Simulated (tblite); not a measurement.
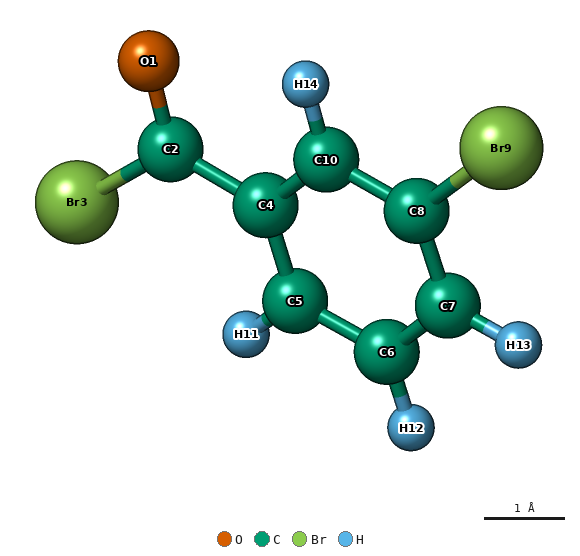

Starting structure of C7H4Br2O. Style: ball-and-stick. Shown at a tilt.

These are results of tblite 0.8.0, GFN2-xTB geometry optimisation, gas phase, not measurements.

```xyz
14

O     2.2929   -2.0485   -0.1292
C     2.1705   -0.7809    0.0507
Br    3.7425    0.3120    0.1143
C     0.8237   -0.2500    0.2213
C     0.5799    1.0830    0.4471
C    -0.7162    1.5606    0.5950
C    -1.7763    0.6635    0.5382
C    -1.5220   -0.6713    0.3368
Br   -2.9885   -1.8945    0.2604
C    -0.2380   -1.1490    0.1795
H     1.4295    1.7556    0.4758
H    -0.9165    2.6194    0.7659
H    -2.7904    1.0144    0.6724
H    -0.0918   -2.2147    0.0096
```

Where does the relaxation end?

The atom that moves furthest after the best rigid fit is Br3 (0.12 Å). Largest moves by element: Br 0.12 Å, O 0.11 Å, C 0.10 Å, H 0.05 Å. Some distances before and after: O1–C2 1.286 → 1.185 Å, C2–Br3 1.916 → 1.972 Å, C4–C5 1.374 → 1.393 Å, C8–Br9 1.911 → 1.901 Å. Bond angles that change, for instance: O1–C2–C4 117.6° → 127.8°, Br3–C2–C4 123.1° → 114.9°, C4–C10–H14 122.3° → 119.5°. The energy falls by 0.435 eV in 23 geometry steps. Cost: 0.21 s on 1 thread of Arm Neoverse V1 (shared host).

Final geometry:

```xyz
14

O     2.3963   -2.0232   -0.1377
C     2.1408   -0.8813    0.0466
Br    3.6527    0.3828    0.1279
C     0.8203   -0.2753    0.2263
C     0.5940    1.0829    0.4379
C    -0.6992    1.5484    0.5963
C    -1.7746    0.6778    0.5468
C    -1.5428   -0.6743    0.3353
Br   -3.0122   -1.8789    0.2653
C    -0.2612   -1.1609    0.1744
H     1.4216    1.7731    0.4787
H    -0.8721    2.6006    0.7600
H    -2.7833    1.0402    0.6704
H    -0.0809   -2.2125    0.0095
```

After the run, drawn alike:

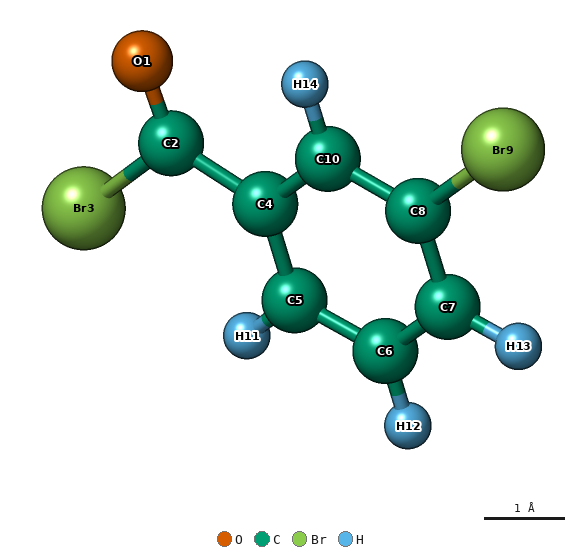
